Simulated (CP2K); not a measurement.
# GFN1-xTB run of CH8BNSi (SMILES BN(C)[SiH3])

Aim: the energy change on altering one bond length of CH8BNSi at GFN1-xTB, from 2 runs. 

The calculation is run with CP2K 2026.2.

5 further runs of the same task are left out: 2 that didn't finish, 3 set aside as unsound or not needed.

**1. The system as given**

CH8BNSi has 12 atoms, charge 0, and is taken as a singlet. SMILES: `BN(C)[SiH3]`. Geometry: relaxed at PBE0-D4/def2-TZVP.

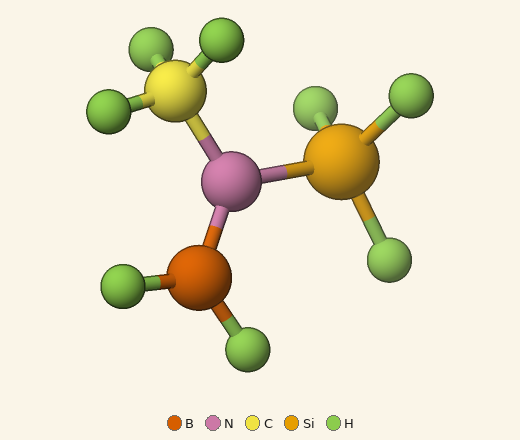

Viewed from a chosen angle; boron orange, nitrogen pink, carbon yellow, silicon amber, hydrogen green.

**2. A single-point energy at GFN1-xTB**

molecule.xyz reads:

```xyz
12

B      0.889800     0.833600     1.104200
N      0.070800     0.136300     0.215000
C     -1.362600    -0.009500     0.440600
Si     0.692900    -0.617800    -1.237300
H      2.061000     0.924100     0.872700
H      0.404800     1.328800     2.083400
H     -1.643400     0.494400     1.365400
H     -1.938000     0.428000    -0.381600
H     -1.644100    -1.064500     0.520900
H      0.397600    -2.076100    -1.200500
H      2.150200    -0.383200    -1.324900
H     -0.002200    -0.049200    -2.424100
```

qs.inp reads:

```
&FORCE_EVAL
 METHOD QUICKSTEP
 &DFT
  # Quickstep
  &QS
   METHOD XTB
   EPS_DEFAULT 1.0E-10
   &XTB
    GFN_TYPE 1
    CHECK_ATOMIC_CHARGES F
   &END XTB
  &END QS
  # isolated system
  &POISSON
   PERIODIC NONE
   POISSON_SOLVER ANALYTIC
  &END POISSON
  &SCF
   SCF_GUESS ATOMIC
   EPS_SCF 1.0E-06
   MAX_SCF 40
   &OT
    MINIMIZER DIIS
    PRECONDITIONER FULL_ALL
   &END OT
   &OUTER_SCF
    EPS_SCF 1.0E-06
    MAX_SCF 10
   &END OUTER_SCF
  &END SCF
  # extra output
  &PRINT
   &MOMENTS
    PERIODIC F
    REFERENCE COM
    MAX_MOMENT 1
   &END MOMENTS
   &MO_CUBES
    NLUMO 3
    NHOMO -1
    WRITE_CUBE F
   &END MO_CUBES
   &HIRSHFELD OFF
   &END HIRSHFELD
  &END PRINT
 &END DFT
 &SUBSYS
  # vacuum box
  &CELL
   ABC 20.1 19.4 20.5
   PERIODIC NONE
  &END CELL
  &TOPOLOGY
   COORD_FILE_NAME molecule.xyz
   COORD_FILE_FORMAT XYZ
   &CENTER_COORDINATES
   &END CENTER_COORDINATES
  &END TOPOLOGY
 &END SUBSYS
&END FORCE_EVAL

&GLOBAL
 PROJECT qs
 RUN_TYPE ENERGY
 PRINT_LEVEL MEDIUM
&END GLOBAL
```

Run with:

```bash
$ OMP_NUM_THREADS=1 cp2k.psmp qs.inp > qs.out
```

What it wrote, cut to the lines that bear on the results:

```text
CP2K| version string:                                       CP2K version 2026.2
[...]
 GLOBAL| Method name                                                        CP2K
[...]
 GLOBAL| Run type                                                         ENERGY
[...]
                             - Atoms:                                         12
[...]
                             - Spherical basis functions:                     37
[...]
 Number of electrons:                                                         24
[...]
     1 OT DIIS     0.15E+00    0.0     0.05790666       -12.8416596461 -1.28E+01
[...]
    10 OT DIIS     0.15E+00    0.0     0.00000040       -12.8968375696 -7.76E-11
  *** SCF run converged in    10 steps ***
[...]
 TB_DIPOLE| Moment [Debye]         -1.04545209      -0.32454518      -0.19744642
 TB_DIPOLE| Derivative [a.u.]       0.00000000       0.00000000       0.00000000
[...]
 ENERGY| Total FORCE_EVAL ( QS ) energy [hartree]            -12.896837569648417
[...]
```

It took 0.34 s on 1 thread of Arm Neoverse V2, shared host; peak memory 0.15 GiB.

**3. The distorted shape, same level**

molecule.xyz reads:

```xyz
12

B      1.177477     0.614867     1.515267
N      0.358477    -0.082433     0.626067
C     -1.074923    -0.228233     0.851667
Si     0.980577    -0.836533    -0.826233
H      2.348677     0.705367     1.283767
H      0.692477     1.110067     2.494467
H     -1.355723     0.275667     1.776467
H     -1.938000     0.428000    -0.381600
H     -1.356423    -1.283233     0.931967
H      0.685277    -2.294833    -0.789433
H      2.437877    -0.601933    -0.913833
H      0.285477    -0.267933    -2.013033
```

molecule.inp reads:

```
&GLOBAL
   PROJECT molecule
   RUN_TYPE ENERGY
   PRINT_LEVEL MEDIUM
&END GLOBAL
&FORCE_EVAL
   METHOD Quickstep
   &DFT
      &QS
         METHOD XTB
         EPS_DEFAULT 1.0E-10
         &XTB
            GFN_TYPE 1
            CHECK_ATOMIC_CHARGES F
         &END XTB
      &END QS
      &POISSON
         PERIODIC NONE
         POISSON_SOLVER ANALYTIC
      &END POISSON
      &SCF
         SCF_GUESS ATOMIC
         EPS_SCF 1.0E-06
         MAX_SCF 40
         &OT
            MINIMIZER DIIS
            PRECONDITIONER FULL_ALL
         &END OT
         &OUTER_SCF
            EPS_SCF 1.0E-06
            MAX_SCF 10
         &END OUTER_SCF
      &END SCF
      &PRINT
         &MOMENTS
            PERIODIC F
            REFERENCE COM
            MAX_MOMENT 1
         &END MOMENTS
         &MO_CUBES
            NLUMO 3
            NHOMO -1
            WRITE_CUBE F
         &END MO_CUBES
         &HIRSHFELD OFF
         &END HIRSHFELD
      &END PRINT
   &END DFT
   &SUBSYS
      &CELL
         ABC 20.4 19.4 20.5
         PERIODIC NONE
      &END CELL
      &TOPOLOGY
         COORD_FILE_NAME molecule.xyz
         COORD_FILE_FORMAT XYZ
         &CENTER_COORDINATES
         &END CENTER_COORDINATES
      &END TOPOLOGY
   &END SUBSYS
&END FORCE_EVAL
```

Run with:

```bash
$ OMP_NUM_THREADS=1 cp2k.psmp -i molecule.inp > molecule.out 2>&1
```

What it wrote, cut to the lines that bear on the results:

```text
CP2K| version string:                                       CP2K version 2026.2
[...]
 GLOBAL| Method name                                                        CP2K
[...]
 GLOBAL| Run type                                                         ENERGY
[...]
                             - Atoms:                                         12
[...]
                             - Spherical basis functions:                     37
[...]
 Number of electrons:                                                         24
[...]
     1 OT DIIS     0.15E+00    0.0     0.05675050       -12.7707136122 -1.28E+01
[...]
    10 OT DIIS     0.15E+00    0.0     0.00000094       -12.8253767319 -6.41E-10
  *** SCF run converged in    10 steps ***
[...]
 TB_DIPOLE| Moment [Debye]         -0.66004271      -0.41477417       0.02234010
 TB_DIPOLE| Derivative [a.u.]       0.00000000       0.00000000       0.00000000
[...]
 ENERGY| Total FORCE_EVAL ( QS ) energy [hartree]            -12.825376731880011
[...]
```

It took 0.34 s on 1 thread of Arm Neoverse V2, shared host.

**4. Summary of results**

At GFN1-xTB:

```
                                                         quantity          value
                                        first shape: total energy   -12.89684 Eh
           first shape: dipole moment (from atomic charges alone)         1.11 D
                                         first shape: HOMO energy      -11.72 eV
                                   first shape: dispersion energy  -10.02 kJ/mol
                                    distorted shape: total energy   -12.82538 Eh
       distorted shape: dipole moment (from atomic charges alone)         0.78 D
                                     distorted shape: HOMO energy      -11.70 eV
                               distorted shape: dispersion energy  -10.89 kJ/mol
energy change with the C3–H8 bond stretched from 1.095 to 1.642 Å       1.945 eV
```

With the C3–H8 bond stretched from 1.095 to 1.642 Å the energy rises by 1.94 eV (188 kJ/mol). The first shape isn't relaxed at this level, so the change isn't measured from a minimum. The dipole (first shape) comes from point charges on the atoms alone, without atomic dipoles, so it is partial. The dipole (distorted shape) comes from point charges on the atoms alone, without atomic dipoles, so it is partial.
